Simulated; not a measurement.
CH₈AlBOSi: molecular dynamics (part 1 of 3)

System: CH₈AlBOSi.
Method: RKS B3LYP-D4/def2-SVP.

It belongs to a series of runs on one base structure; here: dynamics from the highest image of the converged band. Figures and captions count atoms from 1; the log counts them from 0 in places.

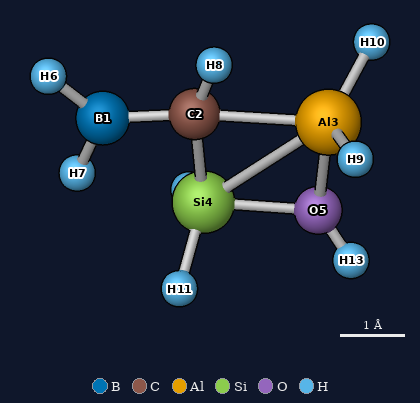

The structure as given in the input (ball-and-stick view, seen at a tilt; atoms are numbered from 1 in the order of the input). Sticks mark near contacts.

Input file:
```yaml
crystal:
  periodic: [false, false, false]
  atoms:
    - { symbol: B, position_ang: [-1.667698, -0.00152, 1.195609] }
    - { symbol: C, position_ang: [-0.611601, 0.59353, 0.363401] }
    - { symbol: Al, position_ang: [1.033024, 1.239545, -0.834274] }
    - { symbol: Si, position_ang: [-0.026034, -1.084524, 0.027037] }
    - { symbol: O, position_ang: [1.36598, -0.602444, -1.054811] }
    - { symbol: H, position_ang: [-2.521834, 0.541809, 1.845909] }
    - { symbol: H, position_ang: [-1.679072, -1.243721, 1.247155] }
    - { symbol: H, position_ang: [-0.63472, 1.691317, 0.35749] }
    - { symbol: H, position_ang: [2.168358, 1.885633, 0.057417] }
    - { symbol: H, position_ang: [0.518403, 1.898198, -2.173109] }
    - { symbol: H, position_ang: [0.697168, -1.864291, 1.065153] }
    - { symbol: H, position_ang: [-0.793339, -1.975566, -0.875459] }
    - { symbol: H, position_ang: [2.171765, -1.112665, -1.206718] }
basis:
  gaussian: { orbitals: def2-SVP }
hamiltonian:
  xc: b3lyp
  dispersion: d4
md:
  timestep: 0.5
  n_steps: 120
  ensemble: nve
  temperature: 300.0
  initial_velocities: maxwell_boltzmann
  seed: 4573
```

Machine: 2 threads of Intel Xeon @ 2.50GHz (Skylake/Cascade Lake), 16 GiB of memory available, shared host.

Launch command:
```bash
dft run input.yaml --threads 2 --pin off --max-ram 3072MiB --backend cpu --events-out ev --progress --plain --runs-dir out
```

What the program printed:
```
Engine: dft, x86_64-unknown-linux-gnu
Functional definition: B3LYP
  parameter a0 = 0.2
  parameter ax = 0.72
  parameter ac = 0.81
  exchange = (1 - a0 - ax)*slater_x + ax*b88_x + a0*exact_x
  correlation = (1 - ac)*vwn_rpa_c + ac*lyp_c
1245 factors; integrals over basis functions are off by at most 3.7e-4 eV
mean field evaluation 1: about -18349.8485 eV, gradient 6.5e1 eV
mean field evaluation 2: about -18338.9377 eV, gradient 9.2e1 eV
mean field evaluation 4: about -18359.1543 eV, gradient 4.9e0 eV
mean field evaluation 8: about -18359.2399 eV, gradient 8.6e-2 eV
mean field evaluation 16: about -18359.2399 eV, gradient 1.5e-5 eV
mean field -18359.23988384 eV, -674.6896213914 hartree, gradient 1.5e-5 eV, S^2 0.000000; 0 other end points of the search recorded, 0 dependent functions left out
the calculation of the forces begins
reference -18359.24019196 eV, -674.6896327145 hartree; 27, 27 occupied and 91, 91 virtual orbitals, 1245 factors
md step     0: t =     0.00 fs  T =   300.0 K  F+E_penalty+E_count = -18359.74763195 eV  E_kin = 0.426558 eV  conserved = -18359.32107395 eV  (27 SCF iters)
these checks for a lower state are left out or cut short: starts, cluster_reference, orbital_swaps, neighbouring_geometries, increment
1245 factors; integrals over basis functions are off by at most 3.7e-4 eV
mean field -18359.23497521 eV, -674.6894410025 hartree, gradient 1.4e-5 eV, S^2 0.000000; 0 other end points of the search recorded, 0 dependent functions left out
the calculation of the forces begins
reference -18359.23528281 eV, -674.6894523068 hartree; 27, 27 occupied and 91, 91 virtual orbitals, 1245 factors
md step     1: t =     0.50 fs  T =   296.7 K  F+E_penalty+E_count = -18359.74293528 eV  E_kin = 0.421901 eV  conserved = -18359.32103450 eV  (29 SCF iters, 3 dispersion substeps)
[... from here on the SCF iterations and repeated set-up lines of each step are left out, up to the last step ...]
md step     2: t =     1.00 fs  T =   287.3 K  F+E_penalty+E_count = -18359.72937902 eV  E_kin = 0.408487 eV  conserved = -18359.32089185 eV  (29 SCF iters, 3 dispersion substeps)
md step     3: t =     1.50 fs  T =   273.3 K  F+E_penalty+E_count = -18359.70926103 eV  E_kin = 0.388587 eV  conserved = -18359.32067390 eV  (29 SCF iters, 3 dispersion substeps)
md step     4: t =     2.00 fs  T =   257.1 K  F+E_penalty+E_count = -18359.68604532 eV  E_kin = 0.365614 eV  conserved = -18359.32043174 eV  (29 SCF iters, 3 dispersion substeps)
md step     5: t =     2.50 fs  T =   241.5 K  F+E_penalty+E_count = -18359.66356022 eV  E_kin = 0.343334 eV  conserved = -18359.32022576 eV  (29 SCF iters, 3 dispersion substeps)
md step     6: t =     3.00 fs  T =   228.5 K  F+E_penalty+E_count = -18359.64505467 eV  E_kin = 0.324947 eV  conserved = -18359.32010757 eV  (29 SCF iters, 3 dispersion substeps)
md step     7: t =     3.50 fs  T =   219.6 K  F+E_penalty+E_count = -18359.63240558 eV  E_kin = 0.312304 eV  conserved = -18359.32010146 eV  (30 SCF iters, 3 dispersion substeps)
md step     8: t =     4.00 fs  T =   214.9 K  F+E_penalty+E_count = -18359.62574455 eV  E_kin = 0.305548 eV  conserved = -18359.32019637 eV  (29 SCF iters, 3 dispersion substeps)
md step     9: t =     4.50 fs  T =   213.3 K  F+E_penalty+E_count = -18359.62361675 eV  E_kin = 0.303263 eV  conserved = -18359.32035347 eV  (29 SCF iters, 3 dispersion substeps)
md step    10: t =     5.00 fs  T =   213.1 K  F+E_penalty+E_count = -18359.62357307 eV  E_kin = 0.303052 eV  conserved = -18359.32052152 eV  (31 SCF iters, 3 dispersion substeps)
md step    11: t =     5.50 fs  T =   212.6 K  F+E_penalty+E_count = -18359.62295484 eV  E_kin = 0.302300 eV  conserved = -18359.32065531 eV  (30 SCF iters, 3 dispersion substeps)
md step    12: t =     6.00 fs  T =   210.2 K  F+E_penalty+E_count = -18359.61959991 eV  E_kin = 0.298873 eV  conserved = -18359.32072685 eV  (30 SCF iters, 3 dispersion substeps)
md step    13: t =     6.50 fs  T =   205.1 K  F+E_penalty+E_count = -18359.61229121 eV  E_kin = 0.291562 eV  conserved = -18359.32072897 eV  (30 SCF iters, 3 dispersion substeps)
md step    14: t =     7.00 fs  T =   197.1 K  F+E_penalty+E_count = -18359.60089310 eV  E_kin = 0.280223 eV  conserved = -18359.32067002 eV  (30 SCF iters, 3 dispersion substeps)
md step    15: t =     7.50 fs  T =   186.8 K  F+E_penalty+E_count = -18359.58623297 eV  E_kin = 0.265664 eV  conserved = -18359.32056849 eV  (30 SCF iters, 3 dispersion substeps)
md step    16: t =     8.00 fs  T =   175.4 K  F+E_penalty+E_count = -18359.56982313 eV  E_kin = 0.249377 eV  conserved = -18359.32044606 eV  (30 SCF iters, 3 dispersion substeps)
md step    17: t =     8.50 fs  T =   164.0 K  F+E_penalty+E_count = -18359.55352352 eV  E_kin = 0.233199 eV  conserved = -18359.32032473 eV  (30 SCF iters, 3 dispersion substeps)
md step    18: t =     9.00 fs  T =   154.0 K  F+E_penalty+E_count = -18359.53920339 eV  E_kin = 0.218981 eV  conserved = -18359.32022209 eV  (26 SCF iters, 3 dispersion substeps)
md step    19: t =     9.50 fs  T =   146.5 K  F+E_penalty+E_count = -18359.52844419 eV  E_kin = 0.208290 eV  conserved = -18359.32015419 eV  (30 SCF iters, 3 dispersion substeps)
md step    20: t =    10.00 fs  T =   142.2 K  F+E_penalty+E_count = -18359.52228767 eV  E_kin = 0.202155 eV  conserved = -18359.32013229 eV  (31 SCF iters, 3 dispersion substeps)
md step    21: t =    10.50 fs  T =   141.3 K  F+E_penalty+E_count = -18359.52106131 eV  E_kin = 0.200901 eV  conserved = -18359.32016047 eV  (30 SCF iters, 3 dispersion substeps)
md step    22: t =    11.00 fs  T =   143.5 K  F+E_penalty+E_count = -18359.52431611 eV  E_kin = 0.204082 eV  conserved = -18359.32023376 eV  (30 SCF iters, 3 dispersion substeps)
md step    23: t =    11.50 fs  T =   148.1 K  F+E_penalty+E_count = -18359.53090904 eV  E_kin = 0.210571 eV  conserved = -18359.32033811 eV  (30 SCF iters, 3 dispersion substeps)
md step    24: t =    12.00 fs  T =   153.9 K  F+E_penalty+E_count = -18359.53923115 eV  E_kin = 0.218779 eV  conserved = -18359.32045210 eV  (30 SCF iters, 3 dispersion substeps)
md step    25: t =    12.50 fs  T =   159.6 K  F+E_penalty+E_count = -18359.54754230 eV  E_kin = 0.226990 eV  conserved = -18359.32055249 eV  (31 SCF iters, 3 dispersion substeps)
md step    26: t =    13.00 fs  T =   164.4 K  F+E_penalty+E_count = -18359.55433458 eV  E_kin = 0.233716 eV  conserved = -18359.32061907 eV  (30 SCF iters, 3 dispersion substeps)
md step    27: t =    13.50 fs  T =   167.4 K  F+E_penalty+E_count = -18359.55864038 eV  E_kin = 0.238000 eV  conserved = -18359.32064044 eV  (30 SCF iters, 3 dispersion substeps)
md step    28: t =    14.00 fs  T =   168.5 K  F+E_penalty+E_count = -18359.56020189 eV  E_kin = 0.239585 eV  conserved = -18359.32061643 eV  (30 SCF iters, 3 dispersion substeps)
md step    29: t =    14.50 fs  T =   168.0 K  F+E_penalty+E_count = -18359.55945221 eV  E_kin = 0.238890 eV  conserved = -18359.32056203 eV  (30 SCF iters, 3 dispersion substeps)
md step    30: t =    15.00 fs  T =   166.5 K  F+E_penalty+E_count = -18359.55728779 eV  E_kin = 0.236788 eV  conserved = -18359.32049988 eV  (30 SCF iters, 3 dispersion substeps)
md step    31: t =    15.50 fs  T =   164.8 K  F+E_penalty+E_count = -18359.55470907 eV  E_kin = 0.234256 eV  conserved = -18359.32045328 eV  (30 SCF iters, 3 dispersion substeps)
md step    32: t =    16.00 fs  T =   163.2 K  F+E_penalty+E_count = -18359.55246084 eV  E_kin = 0.232025 eV  conserved = -18359.32043572 eV  (29 SCF iters, 3 dispersion substeps)
md step    33: t =    16.50 fs  T =   162.0 K  F+E_penalty+E_count = -18359.55082965 eV  E_kin = 0.230385 eV  conserved = -18359.32044461 eV  (29 SCF iters, 3 dispersion substeps)
md step    34: t =    17.00 fs  T =   161.2 K  F+E_penalty+E_count = -18359.54968145 eV  E_kin = 0.229216 eV  conserved = -18359.32046500 eV  (30 SCF iters, 3 dispersion substeps)
md step    35: t =    17.50 fs  T =   160.5 K  F+E_penalty+E_count = -18359.54868417 eV  E_kin = 0.228204 eV  conserved = -18359.32048035 eV  (30 SCF iters, 3 dispersion substeps)
md step    36: t =    18.00 fs  T =   159.7 K  F+E_penalty+E_count = -18359.54755745 eV  E_kin = 0.227074 eV  conserved = -18359.32048327 eV  (26 SCF iters, 3 dispersion substeps)
md step    37: t =    18.50 fs  T =   158.7 K  F+E_penalty+E_count = -18359.54619684 eV  E_kin = 0.225720 eV  conserved = -18359.32047706 eV  (30 SCF iters, 3 dispersion substeps)
md step    38: t =    19.00 fs  T =   157.7 K  F+E_penalty+E_count = -18359.54463471 eV  E_kin = 0.224164 eV  conserved = -18359.32047096 eV  (30 SCF iters, 3 dispersion substeps)
md step    39: t =    19.50 fs  T =   156.4 K  F+E_penalty+E_count = -18359.54291508 eV  E_kin = 0.222444 eV  conserved = -18359.32047099 eV  (31 SCF iters, 3 dispersion substeps)
md step    40: t =    20.00 fs  T =   155.1 K  F+E_penalty+E_count = -18359.54101035 eV  E_kin = 0.220535 eV  conserved = -18359.32047570 eV  (31 SCF iters, 3 dispersion substeps)
md step    41: t =    20.50 fs  T =   153.6 K  F+E_penalty+E_count = -18359.53884805 eV  E_kin = 0.218372 eV  conserved = -18359.32047643 eV  (30 SCF iters, 3 dispersion substeps)
md step    42: t =    21.00 fs  T =   151.9 K  F+E_penalty+E_count = -18359.53642845 eV  E_kin = 0.215963 eV  conserved = -18359.32046575 eV  (31 SCF iters, 3 dispersion substeps)
md step    43: t =    21.50 fs  T =   150.2 K  F+E_penalty+E_count = -18359.53393450 eV  E_kin = 0.213493 eV  conserved = -18359.32044185 eV  (31 SCF iters, 3 dispersion substeps)
md step    44: t =    22.00 fs  T =   148.6 K  F+E_penalty+E_count = -18359.53175200 eV  E_kin = 0.211341 eV  conserved = -18359.32041092 eV  (30 SCF iters, 3 dispersion substeps)
md step    45: t =    22.50 fs  T =   147.7 K  F+E_penalty+E_count = -18359.53036632 eV  E_kin = 0.209981 eV  conserved = -18359.32038550 eV  (29 SCF iters, 3 dispersion substeps)
md step    46: t =    23.00 fs  T =   147.5 K  F+E_penalty+E_count = -18359.53016930 eV  E_kin = 0.209790 eV  conserved = -18359.32037912 eV  (29 SCF iters, 3 dispersion substeps)
md step    47: t =    23.50 fs  T =   148.3 K  F+E_penalty+E_count = -18359.53125374 eV  E_kin = 0.210854 eV  conserved = -18359.32039949 eV  (30 SCF iters, 3 dispersion substeps)
md step    48: t =    24.00 fs  T =   149.7 K  F+E_penalty+E_count = -18359.53328615 eV  E_kin = 0.212839 eV  conserved = -18359.32044738 eV  (30 SCF iters, 3 dispersion substeps)
md step    49: t =    24.50 fs  T =   151.2 K  F+E_penalty+E_count = -18359.53551186 eV  E_kin = 0.215000 eV  conserved = -18359.32051201 eV  (29 SCF iters, 3 dispersion substeps)
md step    50: t =    25.00 fs  T =   152.2 K  F+E_penalty+E_count = -18359.53692710 eV  E_kin = 0.216354 eV  conserved = -18359.32057353 eV  (30 SCF iters, 3 dispersion substeps)
md step    51: t =    25.50 fs  T =   151.9 K  F+E_penalty+E_count = -18359.53658719 eV  E_kin = 0.215978 eV  conserved = -18359.32060930 eV  (30 SCF iters, 3 dispersion substeps)
md step    52: t =    26.00 fs  T =   150.1 K  F+E_penalty+E_count = -18359.53396600 eV  E_kin = 0.213366 eV  conserved = -18359.32060013 eV  (29 SCF iters, 3 dispersion substeps)
md step    53: t =    26.50 fs  T =   146.8 K  F+E_penalty+E_count = -18359.52924668 eV  E_kin = 0.208707 eV  conserved = -18359.32053987 eV  (30 SCF iters, 3 dispersion substeps)
md step    54: t =    27.00 fs  T =   142.7 K  F+E_penalty+E_count = -18359.52340477 eV  E_kin = 0.202963 eV  conserved = -18359.32044182 eV  (27 SCF iters, 3 dispersion substeps)
md step    55: t =    27.50 fs  T =   139.0 K  F+E_penalty+E_count = -18359.51799410 eV  E_kin = 0.197657 eV  conserved = -18359.32033682 eV  (30 SCF iters, 3 dispersion substeps)
md step    56: t =    28.00 fs  T =   136.7 K  F+E_penalty+E_count = -18359.51466014 eV  E_kin = 0.194395 eV  conserved = -18359.32026476 eV  (30 SCF iters, 3 dispersion substeps)
md step    57: t =    28.50 fs  T =   136.6 K  F+E_penalty+E_count = -18359.51453361 eV  E_kin = 0.194277 eV  conserved = -18359.32025684 eV  (29 SCF iters, 3 dispersion substeps)
md step    58: t =    29.00 fs  T =   138.9 K  F+E_penalty+E_count = -18359.51775806 eV  E_kin = 0.197438 eV  conserved = -18359.32032040 eV  (30 SCF iters, 3 dispersion substeps)
md step    59: t =    29.50 fs  T =   142.7 K  F+E_penalty+E_count = -18359.52337712 eV  E_kin = 0.202942 eV  conserved = -18359.32043560 eV  (31 SCF iters, 3 dispersion substeps)
md step    60: t =    30.00 fs  T =   147.1 K  F+E_penalty+E_count = -18359.52964796 eV  E_kin = 0.209087 eV  conserved = -18359.32056129 eV  (30 SCF iters, 3 dispersion substeps)
md step    61: t =    30.50 fs  T =   150.5 K  F+E_penalty+E_count = -18359.53466168 eV  E_kin = 0.214008 eV  conserved = -18359.32065412 eV  (30 SCF iters, 3 dispersion substeps)
md step    62: t =    31.00 fs  T =   152.1 K  F+E_penalty+E_count = -18359.53700325 eV  E_kin = 0.216318 eV  conserved = -18359.32068493 eV  (31 SCF iters, 3 dispersion substeps)
md step    63: t =    31.50 fs  T =   151.6 K  F+E_penalty+E_count = -18359.53619745 eV  E_kin = 0.215549 eV  conserved = -18359.32064867 eV  (31 SCF iters, 3 dispersion substeps)
md step    64: t =    32.00 fs  T =   149.3 K  F+E_penalty+E_count = -18359.53279789 eV  E_kin = 0.212236 eV  conserved = -18359.32056172 eV  (30 SCF iters, 3 dispersion substeps)
md step    65: t =    32.50 fs  T =   146.1 K  F+E_penalty+E_count = -18359.52814036 eV  E_kin = 0.207686 eV  conserved = -18359.32045396 eV  (31 SCF iters, 3 dispersion substeps)
md step    66: t =    33.00 fs  T =   143.1 K  F+E_penalty+E_count = -18359.52388957 eV  E_kin = 0.203533 eV  conserved = -18359.32035617 eV  (31 SCF iters, 3 dispersion substeps)
md step    67: t =    33.50 fs  T =   141.6 K  F+E_penalty+E_count = -18359.52156135 eV  E_kin = 0.201270 eV  conserved = -18359.32029104 eV  (30 SCF iters, 3 dispersion substeps)
md step    68: t =    34.00 fs  T =   142.0 K  F+E_penalty+E_count = -18359.52216781 eV  E_kin = 0.201900 eV  conserved = -18359.32026822 eV  (30 SCF iters, 3 dispersion substeps)
md step    69: t =    34.50 fs  T =   144.7 K  F+E_penalty+E_count = -18359.52606045 eV  E_kin = 0.205775 eV  conserved = -18359.32028518 eV  (30 SCF iters, 3 dispersion substeps)
md step    70: t =    35.00 fs  T =   149.5 K  F+E_penalty+E_count = -18359.53295802 eV  E_kin = 0.212625 eV  conserved = -18359.32033285 eV  (30 SCF iters, 3 dispersion substeps)
md step    71: t =    35.50 fs  T =   155.9 K  F+E_penalty+E_count = -18359.54208141 eV  E_kin = 0.221681 eV  conserved = -18359.32040013 eV  (29 SCF iters, 3 dispersion substeps)
md step    72: t =    36.00 fs  T =   163.1 K  F+E_penalty+E_count = -18359.55231798 eV  E_kin = 0.231840 eV  conserved = -18359.32047843 eV  (27 SCF iters, 3 dispersion substeps)
md step    73: t =    36.50 fs  T =   170.1 K  F+E_penalty+E_count = -18359.56236748 eV  E_kin = 0.241808 eV  conserved = -18359.32055959 eV  (29 SCF iters, 3 dispersion substeps)
md step    74: t =    37.00 fs  T =   176.0 K  F+E_penalty+E_count = -18359.57088542 eV  E_kin = 0.250252 eV  conserved = -18359.32063346 eV  (31 SCF iters, 3 dispersion substeps)
```

Cost: the B3LYP-D4/def2-SVP dynamics run behind this (13 atoms in its input) needed 8.2 min (wall time) on 2 threads of Intel Xeon Platinum 8259CL (Skylake/Cascade Lake). The machine was shared with other jobs. The program was a development build.
